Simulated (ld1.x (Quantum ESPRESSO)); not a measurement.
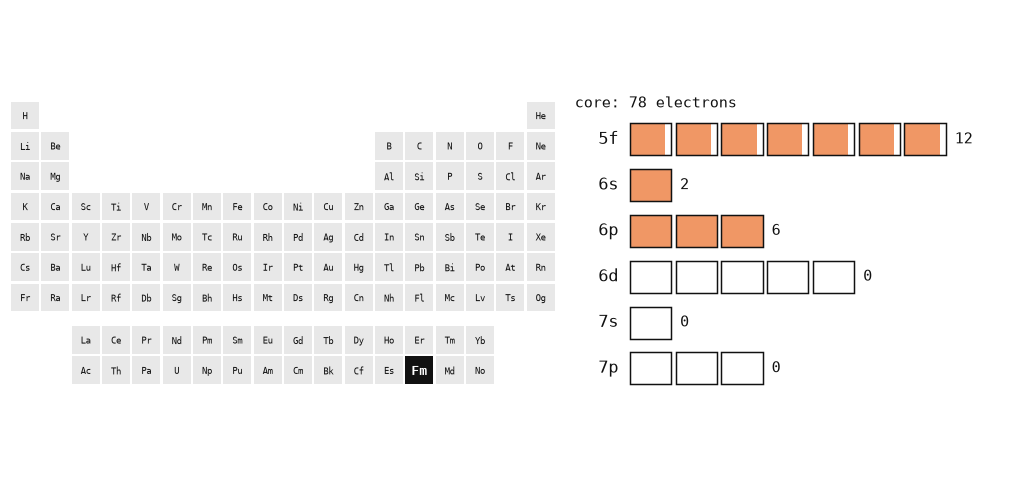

Left, the place of fermium in the periodic table; right, the valence shells of the reference configuration: a box for each of the 2l + 1 orbitals, shaded by the share of the shell that is filled, with the electron count at the right.

**Pseudopotential generation: Fm (part 1 of 2)**

Fermium (Fm, Z = 100), core [Xe] 4f14 5d10, reference valence 5f12 6s2 6p6 6d0 7s0 7p0 (an ion of charge +2), valence charge 22. Computed at this level: TM semilocal potential, LDA (PZ), scalar-relativistic, made with ld1.x (Quantum ESPRESSO) 7.5.

## Input file
```
 &input
   title='Fm', zed=100., rel=1, dft='PZ', iswitch=3,
   config='[Rn] 5f12 6d0 7s0 7p0',
   nld=4, rlderiv=2.75, eminld=-8.0, emaxld=5.0, deld=0.04
 /
 &inputp
   pseudotype=1, tm=.true., lloc=3,
   nlcc=.false.,
   file_pseudopw='Fm.pp', file_wfcaegen='ae.wfc', file_wfcncgen='nc.wfc'
 /
4
6S  1  0   2.00   0.00  2.10  2.10  0.0
6P  2  1   6.00   0.00  2.50  2.50  0.0
6D  3  2   0.00   0.00  2.55  2.55  0.0
5F  4  3  12.00   0.00  1.35  1.35  0.0
 &test
   configts(1)='5f12 6s2 6p6 6d0 7s0 7p0'
 /
```

## Input of the test run
```
 &input
   title='Fm', zed=100., rel=1, dft='PZ', iswitch=2,
   config='[Rn] 5f12 6d0 7s0 7p0'
 /
 &test
   file_pseudo='Fm.pp', nconf=10,
   configts(1)='5f12 6s2 6p6 6d0 7s0 7p0',
   configts(2)='5f12 6s2 6p6 6d0 7s2 7p0',
   configts(3)='5f12 6s2 6p6 6d0 7s1 7p0',
   configts(4)='5f11 6s2 6p6 6d0 7s0 7p0',
   configts(5)='5f13 6s2 6p6 6d0 7s0 7p0',
   configts(6)='5f11 6s2 6p6 6d0 7s2 7p0',
   configts(7)='5f11 6s2 6p6 6d1 7s1 7p0',
   configts(8)='5f12 6s2 6p6 6d0.5 7s1.5 7p0',
   configts(9)='5f12 6s2 6p6 6d0 7s0 7p0', lsdts(9)=1,
   configts(10)='5f12 6s2 6p6 6d0 7s2 7p0', lsdts(10)=1
 /
```

Run as:
```bash
ld1.x < Fm.in > Fm.out
```

## Output
```
     Program LD1 v.7.5
     --------------------------- All-electron run ----------------------------

     Fm
     scalar relativistic calculation

     atomic number is100.00
     dft =PZ   lsd =0 sic =0 latt =0  beta=0.20 tr2=1.0E-14
     Exchange-correlation= PZ
                           (   1   1   0   0   0   0   0)
     mesh =1297 r(mesh) =  98.97129 a.u. xmin = -7.00 dx = 0.01250
     1 Ry =  13.60569312 eV, c = 137.03599908

     n l     nl                  e(Ry)          e(Ha)          e(eV)
     1 0     1S 1( 2.00)    -10503.2874     -5251.6437   -142904.5057
     2 0     2S 1( 2.00)     -2030.3713     -1015.1857    -27624.6093
     2 1     2P 1( 6.00)     -1628.2844      -814.1422    -22153.9384
     3 0     3S 1( 2.00)      -526.5570      -263.2785     -7164.1723
     3 1     3P 1( 6.00)      -417.2182      -208.6091     -5676.5421
     4 0     4S 1( 2.00)      -141.0845       -70.5423     -1919.5531
     4 1     4P 1( 6.00)      -105.5505       -52.7753     -1436.0881
     3 2     3D 1(10.00)      -335.2230      -167.6115     -4560.9412
     5 0     5S 1( 2.00)       -33.2417       -16.6209      -452.2769
     5 1     5P 1( 6.00)       -21.8179       -10.9089      -296.8474
     4 2     4D 1(10.00)       -74.3370       -37.1685     -1011.4061
     6 0     6S 1( 2.00)        -5.5336        -2.7668       -75.2890
     5 2     5D 1(10.00)       -11.1205        -5.5603      -151.3021
     4 3     4F 1(14.00)       -42.7430       -21.3715      -581.5478
     6 1     6P 1( 6.00)        -2.9377        -1.4689       -39.9697
     5 3     5F 1(12.00)        -1.4663        -0.7332       -19.9504
     6 2     6D 1( 0.00)        -0.9745        -0.4872       -13.2585
     7 0     7S 1( 0.00)        -1.1680        -0.5840       -15.8912
     7 1     7P 1( 0.00)        -0.7275        -0.3637        -9.8980

     final scf error:  9.3E-15 reached in  33 iterations

     Etot =  -69432.274703 Ry,  -34716.137351 Ha, -944674.222437 eV

     Ekin =   85303.365602 Ry,   42651.682801 Ha, 1160611.414735 eV
     Encl = -179092.713749 Ry,  -89546.356874 Ha,-2436680.503827 eV
     Eh   =   25425.168281 Ry,   12712.584140 Ha,  345927.037225 eV
     Exc  =   -1068.094836 Ry,    -534.047418 Ha,  -14532.170569 eV

     normalization and overlap integrals

     s(1S/1S) =  1.000000  <r> =   0.0120  <r2> =    0.0002  r(max) =   0.0069
     s(2S/2S) =  1.000000  <r> =   0.0502  <r2> =    0.0030  r(max) =   0.0421
     s(2P/2P) =  1.000000  <r> =   0.0481  <r2> =    0.0028  r(max) =   0.0372
     s(3S/3S) =  1.000000  <r> =   0.1300  <r2> =    0.0194  r(max) =   0.1203
     s(3P/3P) =  1.000000  <r> =   0.1364  <r2> =    0.0216  r(max) =   0.1249
     s(4S/4S) =  1.000000  <r> =   0.2792  <r2> =    0.0879  r(max) =   0.2678
     s(4P/4P) =  1.000000  <r> =   0.3050  <r2> =    0.1055  r(max) =   0.2886
     s(3D/3D) =  1.000000  <r> =   0.1247  <r2> =    0.0182  r(max) =   0.1023
     s(5S/5S) =  1.000000  <r> =   0.5656  <r2> =    0.3577  r(max) =   0.5392
     s(5P/5P) =  1.000000  <r> =   0.6431  <r2> =    0.4643  r(max) =   0.6110
     s(4D/4D) =  1.000000  <r> =   0.3151  <r2> =    0.1141  r(max) =   0.2922
     s(6S/6S) =  1.000000  <r> =   1.2495  <r2> =    1.7464  r(max) =   1.1415
     s(5D/5D) =  1.000000  <r> =   0.7434  <r2> =    0.6279  r(max) =   0.6753
     s(4F/4F) =  1.000000  <r> =   0.3048  <r2> =    0.1078  r(max) =   0.2484
     s(6P/6P) =  1.000000  <r> =   1.5964  <r2> =    2.8745  r(max) =   1.3942
     s(5F/5F) =  1.000000  <r> =   1.1092  <r2> =    1.5224  r(max) =   0.8248
     s(6D/6D) =  1.000000  <r> =   2.6097  <r2> =    7.8742  r(max) =   2.1061
     s(7S/7S) =  1.000000  <r> =   3.1636  <r2> =   11.1590  r(max) =   2.8429
     s(7P/7P) =  1.000000  <r> =   4.2215  <r2> =   19.9486  r(max) =   3.7899

     ------------------------ End of All-electron run ------------------------

     --------------------- Generating NC pseudopotential ---------------------

      Generating local pot.: lloc=3, matching radius rcloc =   1.3500

      Wfc   6S  rcut= 2.106  Using Troullier-Martins method

      Wfc   6P  rcut= 2.509  Using Troullier-Martins method

      Wfc   6D  rcut= 2.572  Using Troullier-Martins method

     ------------------- End of pseudopotential generation -------------------

     --------------------------- All-electron run ----------------------------

     Fm
     scalar relativistic calculation

     atomic number is100.00
     dft =PZ   lsd =0 sic =0 latt =0  beta=0.20 tr2=1.0E-14
     Exchange-correlation= PZ
                           (   1   1   0   0   0   0   0)
     mesh =1297 r(mesh) =  98.97129 a.u. xmin = -7.00 dx = 0.01250
     1 Ry =  13.60569312 eV, c = 137.03599908

     n l     nl                  e(Ry)          e(Ha)          e(eV)
     1 0     1S 1( 2.00)    -10503.2874     -5251.6437   -142904.5057
     2 0     2S 1( 2.00)     -2030.3713     -1015.1857    -27624.6093
     2 1     2P 1( 6.00)     -1628.2844      -814.1422    -22153.9384
     3 0     3S 1( 2.00)      -526.5570      -263.2785     -7164.1723
     3 1     3P 1( 6.00)      -417.2182      -208.6091     -5676.5421
     4 0     4S 1( 2.00)      -141.0845       -70.5423     -1919.5531
     4 1     4P 1( 6.00)      -105.5505       -52.7753     -1436.0881
     3 2     3D 1(10.00)      -335.2230      -167.6115     -4560.9412
     5 0     5S 1( 2.00)       -33.2417       -16.6209      -452.2769
     5 1     5P 1( 6.00)       -21.8179       -10.9089      -296.8474
     4 2     4D 1(10.00)       -74.3370       -37.1685     -1011.4061
     6 0     6S 1( 2.00)        -5.5336        -2.7668       -75.2890
     5 2     5D 1(10.00)       -11.1205        -5.5603      -151.3021
     4 3     4F 1(14.00)       -42.7430       -21.3715      -581.5478
     6 1     6P 1( 6.00)        -2.9377        -1.4689       -39.9697
     5 3     5F 1(12.00)        -1.4663        -0.7332       -19.9504
     6 2     6D 1( 0.00)        -0.9745        -0.4872       -13.2585
     7 0     7S 1( 0.00)        -1.1680        -0.5840       -15.8912
     7 1     7P 1( 0.00)        -0.7275        -0.3637        -9.8980

     final scf error:  9.3E-15 reached in  33 iterations

     Etot =  -69432.274703 Ry,  -34716.137351 Ha, -944674.222437 eV

     Ekin =   85303.365602 Ry,   42651.682801 Ha, 1160611.414735 eV
     Encl = -179092.713749 Ry,  -89546.356874 Ha,-2436680.503827 eV
     Eh   =   25425.168281 Ry,   12712.584140 Ha,  345927.037225 eV
     Exc  =   -1068.094836 Ry,    -534.047418 Ha,  -14532.170569 eV

     normalization and overlap integrals

     s(1S/1S) =  1.000000  <r> =   0.0120  <r2> =    0.0002  r(max) =   0.0069
     s(2S/2S) =  1.000000  <r> =   0.0502  <r2> =    0.0030  r(max) =   0.0421
     s(2P/2P) =  1.000000  <r> =   0.0481  <r2> =    0.0028  r(max) =   0.0372
     s(3S/3S) =  1.000000  <r> =   0.1300  <r2> =    0.0194  r(max) =   0.1203
     s(3P/3P) =  1.000000  <r> =   0.1364  <r2> =    0.0216  r(max) =   0.1249
     s(4S/4S) =  1.000000  <r> =   0.2792  <r2> =    0.0879  r(max) =   0.2678
     s(4P/4P) =  1.000000  <r> =   0.3050  <r2> =    0.1055  r(max) =   0.2886
     s(3D/3D) =  1.000000  <r> =   0.1247  <r2> =    0.0182  r(max) =   0.1023
     s(5S/5S) =  1.000000  <r> =   0.5656  <r2> =    0.3577  r(max) =   0.5392
     s(5P/5P) =  1.000000  <r> =   0.6431  <r2> =    0.4643  r(max) =   0.6110
     s(4D/4D) =  1.000000  <r> =   0.3151  <r2> =    0.1141  r(max) =   0.2922
     s(6S/6S) =  1.000000  <r> =   1.2495  <r2> =    1.7464  r(max) =   1.1415
     s(5D/5D) =  1.000000  <r> =   0.7434  <r2> =    0.6279  r(max) =   0.6753
     s(4F/4F) =  1.000000  <r> =   0.3048  <r2> =    0.1078  r(max) =   0.2484
     s(6P/6P) =  1.000000  <r> =   1.5964  <r2> =    2.8745  r(max) =   1.3942
     s(5F/5F) =  1.000000  <r> =   1.1092  <r2> =    1.5224  r(max) =   0.8248
     s(6D/6D) =  1.000000  <r> =   2.6097  <r2> =    7.8742  r(max) =   2.1061
     s(7S/7S) =  1.000000  <r> =   3.1636  <r2> =   11.1590  r(max) =   2.8429
     s(7P/7P) =  1.000000  <r> =   4.2215  <r2> =   19.9486  r(max) =   3.7899

     ------------------------ End of All-electron run ------------------------

     Computing logarithmic derivative in   2.75550

       Warning: n=2, l=0 expected 1 nodes, found 2
       Setting wfc to zero for this iteration
       (This warning will only be printed once per wavefunction)

       Warning: n=3, l=1 expected 1 nodes, found 0
       Setting wfc to zero for this iteration
       (This warning will only be printed once per wavefunction)

     Computing logarithmic derivative in   2.75550
     Computing the partial wave expansion
     R is outside the sphere for l=    0 j= 0.00
     R is outside the sphere for l=    1 j= 0.00
     R is outside the sphere for l=    2 j= 0.00
       no projector for channel:   3

     ---------------------- Testing the pseudopotential ----------------------

     Fm
     scalar relativistic calculation

     atomic number is100.00   valence charge is 22.00
     dft =PZ   lsd =0 sic =0 latt =0  beta=0.20 tr2=1.0E-14
     mesh =1297 r(mesh) =  98.97129 xmin = -7.00 dx = 0.01250

     n l     nl             e AE (Ry)        e PS (Ry)    De AE-PS (Ry)
     4 3     5F   1(12.00)       -1.46633       -1.46632       -0.00001
     1 0     6S   1( 2.00)       -5.53364       -5.53364       -0.00000
     2 1     6P   1( 6.00)       -2.93772       -2.93772        0.00000
     3 2     6D   1( 0.00)       -0.97448       -0.97448        0.00000
     2 0     7S   1( 0.00)       -1.16798       -1.41327        0.24529  !
     3 1     7P   1( 0.00)       -0.72749       -0.72749        0.00000

     eps = 9.2E-15  iter = 19

     Etot =  -69432.274703 Ry,  -34716.137351 Ha, -944674.222437 eV
     Etotps =  -324.056302 Ry,    -162.028151 Ha,   -4409.010597 eV

     Ekin =     234.922484 Ry,     117.461242 Ha,    3196.283220 eV
     Encl =    -857.595765 Ry,    -428.797883 Ha,  -11668.184809 eV
     Ehrt =     287.013320 Ry,     143.506660 Ha,    3905.015158 eV
     Ecxc =     -29.459486 Ry,     -14.729743 Ha,    -400.816724 eV
     Epseu=      41.063146 Ry,      20.531573 Ha,     558.692557 eV

     ---------------------- End of pseudopotential test ----------------------
```

## Output of the test run (extracts)
```
     ---------------------- Testing the pseudopotential ----------------------

     Fm
     scalar relativistic calculation

     atomic number is100.00   valence charge is 22.00
     dft =PZ   lsd =0 sic =0 latt =0  beta=0.20 tr2=1.0E-14
     mesh =1297 r(mesh) =  98.97129 xmin = -7.00 dx = 0.01250

     n l     nl             e AE (Ry)        e PS (Ry)    De AE-PS (Ry)
     4 3     5F   1(12.00)       -1.46633       -1.46632       -0.00001
     1 0     6S   1( 2.00)       -5.53364       -5.53364       -0.00000
     2 1     6P   1( 6.00)       -2.93772       -2.93772        0.00000
     3 2     6D   1( 0.00)       -0.97448       -0.97448        0.00000
     2 0     7S   1( 0.00)       -1.16798       -1.41327        0.24529  !
     3 1     7P   1( 0.00)       -0.72749       -0.72749        0.00000

     eps = 6.4E-15  iter = 17

     Etot =  -69432.274703 Ry,  -34716.137351 Ha, -944674.222437 eV
     Etotps =  -324.056298 Ry,    -162.028149 Ha,   -4409.010542 eV

     Ekin =     234.922490 Ry,     117.461245 Ha,    3196.283309 eV
     Encl =    -857.595767 Ry,    -428.797884 Ha,  -11668.184833 eV
     Ehrt =     287.013319 Ry,     143.506659 Ha,    3905.015140 eV
     Ecxc =     -29.459486 Ry,     -14.729743 Ha,    -400.816722 eV
     Epseu=      41.063146 Ry,      20.531573 Ha,     558.692564 eV

     ---------------------- End of pseudopotential test ----------------------

     ---------------------- Testing the pseudopotential ----------------------

     Fm
     scalar relativistic calculation

     atomic number is100.00   valence charge is 22.00
     dft =PZ   lsd =0 sic =0 latt =0  beta=0.20 tr2=1.0E-14
     mesh =1297 r(mesh) =  98.97129 xmin = -7.00 dx = 0.01250

     n l     nl             e AE (Ry)        e PS (Ry)    De AE-PS (Ry)
     4 3     5F   1(12.00)       -0.37702       -0.20511       -0.17191  !
     1 0     6S   1( 2.00)       -4.43604       -4.26843       -0.16761  !
     2 1     6P   1( 6.00)       -1.84672       -1.69716       -0.14956  !
     3 2     6D   1( 0.00)       -0.04950       -0.01485       -0.03465  !
     2 0     7S   1( 2.00)       -0.31331       -0.37177        0.05847  !
     3 1     7P   1( 0.00)       -0.06511       -0.06511        0.00000

     eps = 3.9E-15  iter = 24

     Etot =  -69433.738031 Ry,  -34716.869016 Ha, -944694.132033 eV
     Etotps =  -325.798624 Ry,    -162.899312 Ha,   -4432.716099 eV
     dEtot_ae =      -1.463328 Ry
     dEtot_ps =      -1.742326 Ry,   Delta E=       0.278998 Ry

     Ekin =     238.126245 Ry,     119.063122 Ha,    3239.872612 eV
     Encl =    -887.122266 Ry,    -443.561133 Ha,  -12069.913317 eV
     Ehrt =     313.388841 Ry,     156.694421 Ha,    4263.872400 eV
     Ecxc =     -30.348366 Ry,     -15.174183 Ha,    -412.910551 eV
     Epseu=      40.156922 Ry,      20.078461 Ha,     546.362757 eV

     ---------------------- End of pseudopotential test ----------------------

     ---------------------- Testing the pseudopotential ----------------------

     Fm
     scalar relativistic calculation

     atomic number is100.00   valence charge is 22.00
     dft =PZ   lsd =0 sic =0 latt =0  beta=0.20 tr2=1.0E-14
     mesh =1297 r(mesh) =  98.97129 xmin = -7.00 dx = 0.01250

     n l     nl             e AE (Ry)        e PS (Ry)    De AE-PS (Ry)
     4 3     5F   1(12.00)       -0.88492       -0.78535       -0.09957  !
     1 0     6S   1( 2.00)       -4.94726       -4.85121       -0.09605  !
     2 1     6P   1( 6.00)       -2.35617       -2.27257       -0.08361  !
     3 2     6D   1( 0.00)       -0.47989       -0.42709       -0.05280  !
     2 0     7S   1( 1.00)       -0.72703       -0.86042        0.13340  !
     3 1     7P   1( 0.00)       -0.38688       -0.38688        0.00000

     eps = 4.4E-15  iter = 13

     Etot =  -69433.222675 Ry,  -34716.611338 Ha, -944687.120263 eV
     Etotps =  -325.188881 Ry,    -162.594440 Ha,   -4424.420115 eV
     dEtot_ae =      -0.947973 Ry
     dEtot_ps =      -1.132583 Ry,   Delta E=       0.184610 Ry

     Ekin =     237.135218 Ry,     118.567609 Ha,    3226.389006 eV
     Encl =    -873.778237 Ry,    -436.889118 Ha,  -11888.358546 eV
     Ehrt =     300.958243 Ry,     150.479122 Ha,    4094.745499 eV
     Ecxc =     -29.939916 Ry,     -14.969958 Ha,    -407.353305 eV
     Epseu=      40.435811 Ry,      20.217905 Ha,     550.157231 eV

     ---------------------- End of pseudopotential test ----------------------

     ---------------------- Testing the pseudopotential ----------------------

     Fm
     scalar relativistic calculation

     atomic number is100.00   valence charge is 22.00
     dft =PZ   lsd =0 sic =0 latt =0  beta=0.20 tr2=1.0E-14
     mesh =1297 r(mesh) =  98.97129 xmin = -7.00 dx = 0.01250

     n l     nl             e AE (Ry)        e PS (Ry)    De AE-PS (Ry)
     4 3     5F   1(11.00)       -2.57980       -2.56379       -0.01601  !
     1 0     6S   1( 2.00)       -6.61082       -6.61122        0.00040
     2 1     6P   1( 6.00)       -3.92500       -3.92375       -0.00125
     3 2     6D   1( 0.00)       -1.74911       -1.74479       -0.00432
     2 0     7S   1( 0.00)       -1.81557       -2.19370        0.37813  !
     3 1     7P   1( 0.00)       -1.24899       -0.37470       -0.87429  !

     eps = 2.6E-15  iter = 15

     Etot =  -69430.258738 Ry,  -34715.129369 Ha, -944646.793833 eV
     Etotps =  -322.050942 Ry,    -161.025471 Ha,   -4381.726287 eV
     dEtot_ae =       2.015965 Ry
     dEtot_ps =       2.005356 Ry,   Delta E=       0.010610 Ry

     Ekin =     226.333052 Ry,     113.166526 Ha,    3079.418042 eV
     Encl =    -830.447616 Ry,    -415.223808 Ha,  -11298.815422 eV
     Ehrt =     265.954887 Ry,     132.977444 Ha,    3618.500578 eV
     Ecxc =     -28.256994 Ry,     -14.128497 Ha,    -384.455995 eV
     Epseu=      44.365730 Ry,      22.182865 Ha,     603.626509 eV

     ---------------------- End of pseudopotential test ----------------------

     ---------------------- Testing the pseudopotential ----------------------

     Fm
     scalar relativistic calculation

     atomic number is100.00   valence charge is 22.00
     dft =PZ   lsd =0 sic =0 latt =0  beta=0.20 tr2=1.0E-14
     mesh =1297 r(mesh) =  98.97129 xmin = -7.00 dx = 0.01250

     n l     nl             e AE (Ry)        e PS (Ry)    De AE-PS (Ry)
     4 3     5F   1(13.00)       -0.50766       -0.51292        0.00526  !
     1 0     6S   1( 2.00)       -4.58855       -4.58548       -0.00307
     2 1     6P   1( 6.00)       -2.06192       -2.06048       -0.00144
     3 2     6D   1( 0.00)       -0.33215       -0.33214       -0.00001
     2 0     7S   1( 0.00)       -0.60628       -0.74965        0.14336  !
     3 1     7P   1( 0.00)       -0.30396       -0.30396        0.00000

     eps = 6.0E-15  iter = 16

     Etot =  -69433.248388 Ry,  -34716.624194 Ha, -944687.470099 eV
     Etotps =  -325.030639 Ry,    -162.515320 Ha,   -4422.267130 eV
     dEtot_ae =      -0.973685 Ry
     dEtot_ps =      -0.974341 Ry,   Delta E=       0.000656 Ry

     Ekin =     241.107746 Ry,     120.553873 Ha,    3280.438003 eV
     Encl =    -880.674721 Ry,    -440.337361 Ha,  -11982.189999 eV
     Ehrt =     306.384099 Ry,     153.192049 Ha,    4168.568026 eV
     Ecxc =     -30.452595 Ry,     -15.226297 Ha,    -414.328656 eV
     Epseu=      38.604832 Ry,      19.302416 Ha,     525.245496 eV

     ---------------------- End of pseudopotential test ----------------------
```

(Continued in part 2.) Outcome of the run: generated; ld1.x warns of wrong node counts.

Run time: the run behind this took 4.7 s on one thread (processor not recorded).
